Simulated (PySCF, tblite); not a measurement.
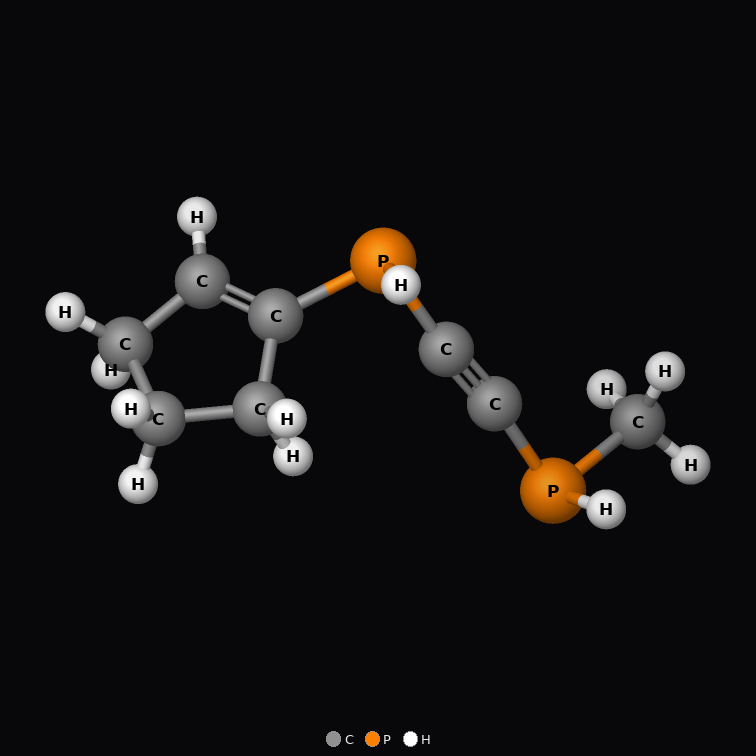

Multiple sticks mark multiple bonds (one Kekulé form).

The geometry was computed by an optimisation with GFN2-xTB. A GFN2-xTB frequency run at this geometry shows a minimum.

Description:

It has 22 atoms: 8 carbon, 12 hydrogen and 2 phosphorus (C8H12P2). Its SMILES string is `CPC#CPC1=CCCC1`. Independent rings (smallest set): 1 of 5 members. Among its groups: alkene, alkyne. This geometry has C1 symmetry. Coordination: 4 C tetrahedral; 2 P trigonal pyramidal; 2 C linear; 2 C trigonal planar.

More results for the same structure follow; atom numbers are the same in all pictures, views and colours differ.

### Shape

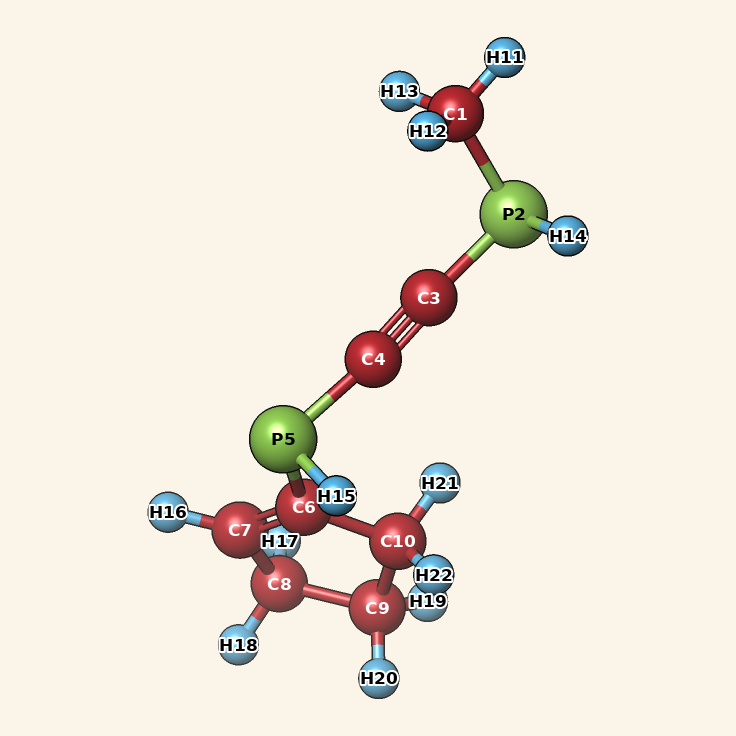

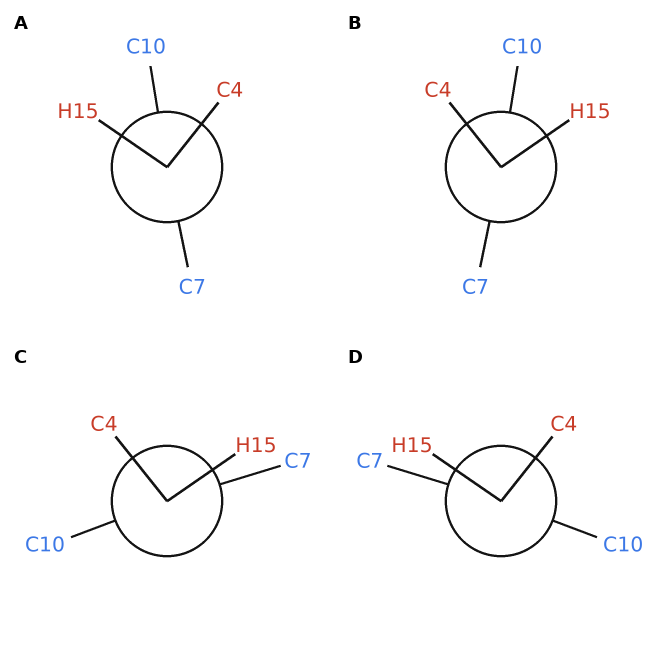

Depth is shown by fading: the farther an atom, the more it takes the colour of the background. Bonds that would overlap in a projection are set slightly apart. A GFN2-xTB frequency run at this geometry shows a minimum.

Question: Which Newman projection shows the view along P5–C6, with P5 in front?

Answer: B. The torsion angle C4–P5–C6–C10 is 48°, synclinal (gauche).

### Electronic properties

A GFN2-xTB frequency run at this geometry shows a minimum. Properties computed with PBE0/pcSseg-1, gas phase (PySCF 2.14.0).

Question: Estimate the dipole moment.

Answer: 0.51 D.

Question: Give the LUMO energy (Kohn–Sham orbital) at this level.

Answer: −0.32 eV.

Question: Give the HOMO energy (Kohn–Sham orbital) at this level.

Answer: −6.72 eV.

### Ring current

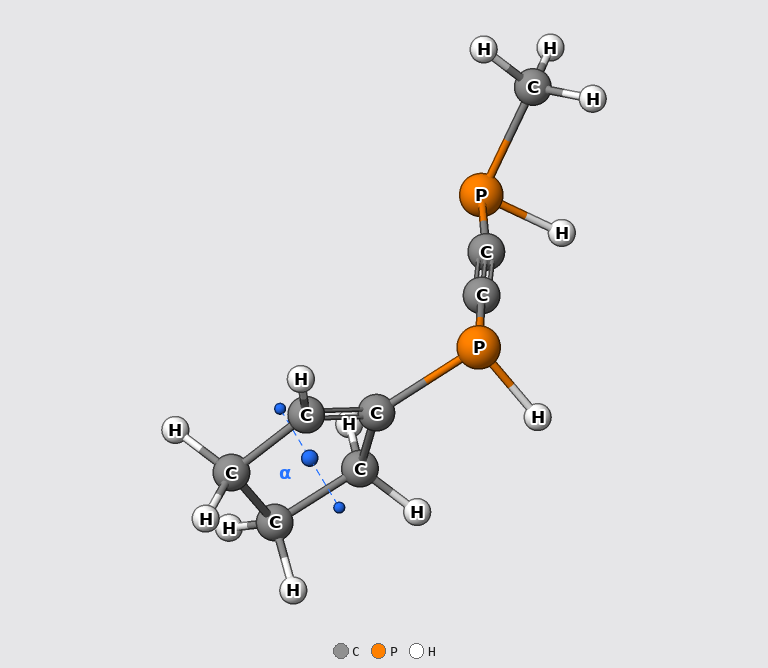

The small points mark where nucleus-independent chemical shifts (NICS) were computed: at the centre of each lettered ring and 1 Å above and below it. A GFN2-xTB frequency run at this geometry shows a minimum. Properties computed with GIAO PBE0/pcSseg-1 NMR shielding, non-relativistic, gas phase (PySCF 2.14.0).

Give NICS(0), NICS(1) and the out-of-plane component NICS(1)zz for each ring (means of the two sides).

| ring | members | NICS(0) | NICS(1) | NICS(1)zz |
| --- | --- | --- | --- | --- |
| α | C5 | −1.9 | −3.0 | −2.5 |

Values in ppm.

Question: What do the values say about the ring currents?

Answer: Ring α: weak, as in a non-aromatic ring. NICS is one index among several.

### NMR shielding

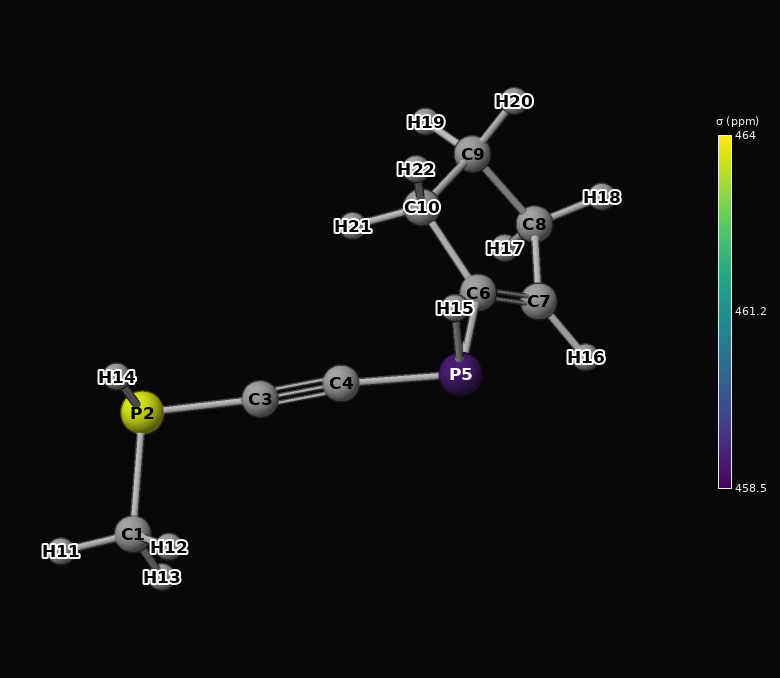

Atoms are coloured by their isotropic NMR shieldings (P only, the others grey). A GFN2-xTB frequency run at this geometry shows a minimum. Method: GIAO PBE0/pcSseg-1 NMR shielding, non-relativistic, gas phase (PySCF 2.14.0).

List the isotropic NMR shieldings of the P atoms.

```csv
atom,σ (ppm)
P2,463.6
P5,458.9
```

### Charges

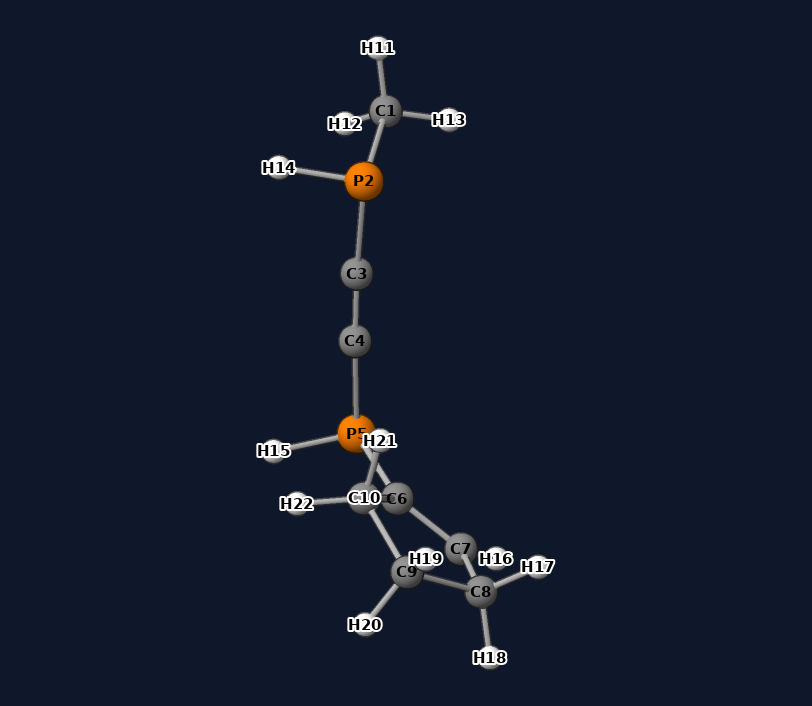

The questions are on Hirshfeld charges. A GFN2-xTB frequency run at this geometry shows a minimum. Level of theory: PBE0/pcSseg-1, gas phase (PySCF 2.14.0).

Question: Which atom carries the highest charge (most positive or least negative)?

Answer: P2, P5 (0.15 e).

Question: And the lowest?

Answer: C1 (−0.16 e).

List the Hirshfeld charges.

| atom | value (e) |
| --- | --- |
| C1 | −0.16 |
| P2 | 0.15 |
| C3 | −0.12 |
| C4 | −0.12 |
| P5 | 0.15 |
| C6 | −0.06 |
| C7 | −0.04 |
| C8 | −0.07 |
| C9 | −0.06 |
| C10 | −0.07 |
| H11 | 0.05 |
| H12 | 0.04 |
| H13 | 0.05 |
| H14 | −0.01 |
| H15 | −0.01 |
| H16 | 0.05 |
| H17 | 0.04 |
| H18 | 0.04 |
| H19 | 0.04 |
| H20 | 0.04 |
| H21 | 0.03 |
| H22 | 0.04 |

The geometry is semi-empirical. Around P such bond lengths and angles can be off by a tenth of an ångström or more and by several degrees, and values that hang on the shape move with them.

Cost: one of the runs behind this, the PBE0/pcSseg-1 NMR shielding run (22 atoms in its input), took 4 min on one thread (processor not recorded).
